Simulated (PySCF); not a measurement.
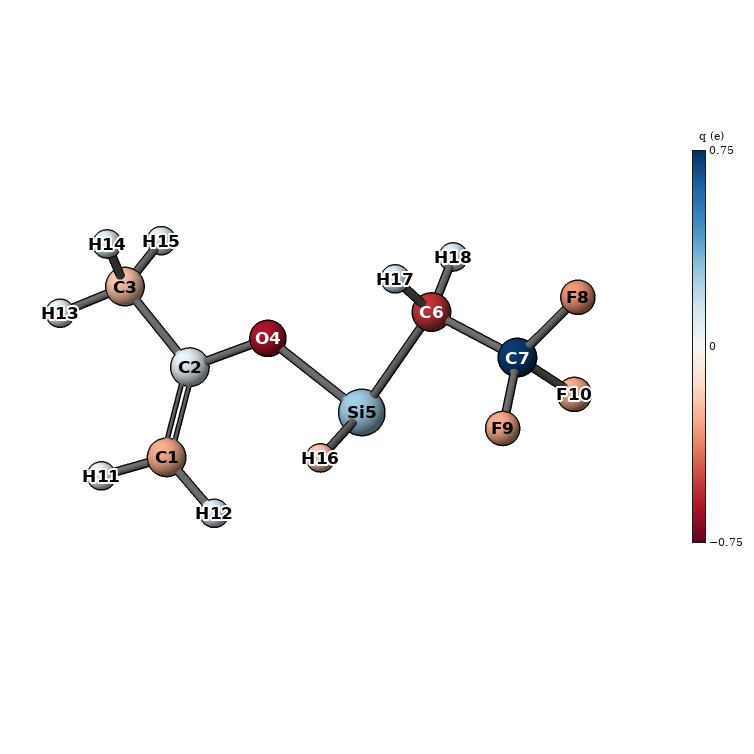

Atoms are coloured by their Mulliken charges. Charge −1, singlet. The computed structure is the end point of a GFN2-xTB optimisation. No frequency run is at hand to confirm it as a minimum. Properties computed with PBE0/pcSseg-1, gas phase (PySCF 2.14.0).

Q: Which atom carries the highest charge (most positive or least negative)?

A: C7 (0.72 e).

Q: And the lowest?

A: O4 (−0.62 e).

Give the Mulliken charges atom by atom.

```tsv
atom	value (e)
C1	−0.28
C2	0.08
C3	−0.22
O4	−0.62
Si5	0.27
C6	−0.54
C7	0.72
F8	−0.34
F9	−0.29
F10	−0.28
H11	0.06
H12	0.11
H13	0.08
H14	0.10
H15	0.10
H16	−0.20
H17	0.12
H18	0.12
```

Mulliken values depend strongly on the basis set and can even reverse the polarity of a bond. The geometry is semi-empirical. Around Si such bond lengths and angles can be off by a tenth of an ångström or more and by several degrees, and values that hang on the shape move with them.

Time and hardware: the PBE0/pcSseg-1 NMR shielding run behind this (18 atoms in its input) took 35 s on one thread of AMD EPYC 7R43, with a peak memory of 0.99 GiB. The host was shared, so the time is rough.
